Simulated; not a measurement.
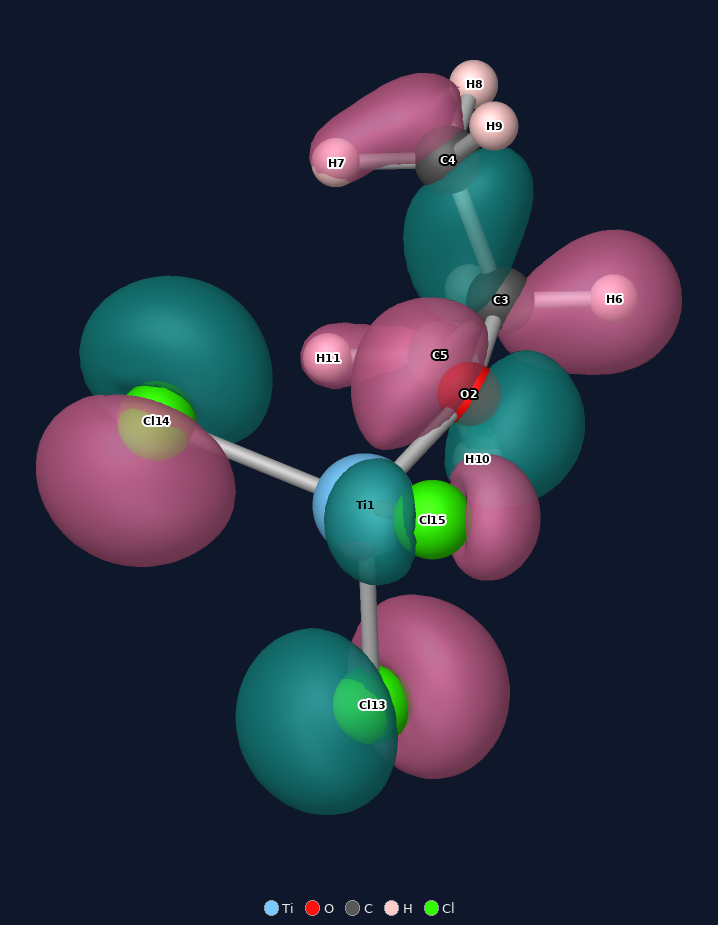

*C$_{3}$H$_{7}$Cl$_{3}$OTi. The HOMO at ±0.1 Å⁻³ᐟ² (teal and pink are the two phases), seen at an oblique angle.*

Geometry: r2SCAN-D4/def2-SVP.

Computed with RKS PBE0-D4/def2-TZVP.

```xyz
15

Ti   -0.8900   -0.7863   -1.9808
O    -0.0516   -0.8408   -0.4741
C     0.5498   -0.2596    0.6852
C    -0.5377   -0.0143    1.7163
C     1.2977    0.9960    0.2701
H     1.2626   -1.0181    1.0589
H    -1.2777    0.6998    1.3222
H    -0.0999    0.4026    2.6361
H    -1.0538   -0.9521    1.9685
H     2.0302    0.7695   -0.5188
H     0.5900    1.7490   -0.1129
H     1.8316    1.4238    1.1323
Cl    0.5784   -0.3455   -3.5514
Cl   -2.3191    0.8740   -1.8223
Cl   -1.9107   -2.6979   -2.3291
```

> Describe this orbital and give its energy.

By Hirshfeld shares it lies mainly on Cl14 (about 30 %), O2 (about 20 %), Cl13 (about 20 %) and C3 (about 5 %). Its energy is −8.95 eV.

Time and hardware: a run of the PBE0-D4/def2-TZVP single point behind this (15 atoms in its input) needed 16 s (wall time) on 4 threads of Arm Neoverse V1. The host was shared, and the program was a development build.
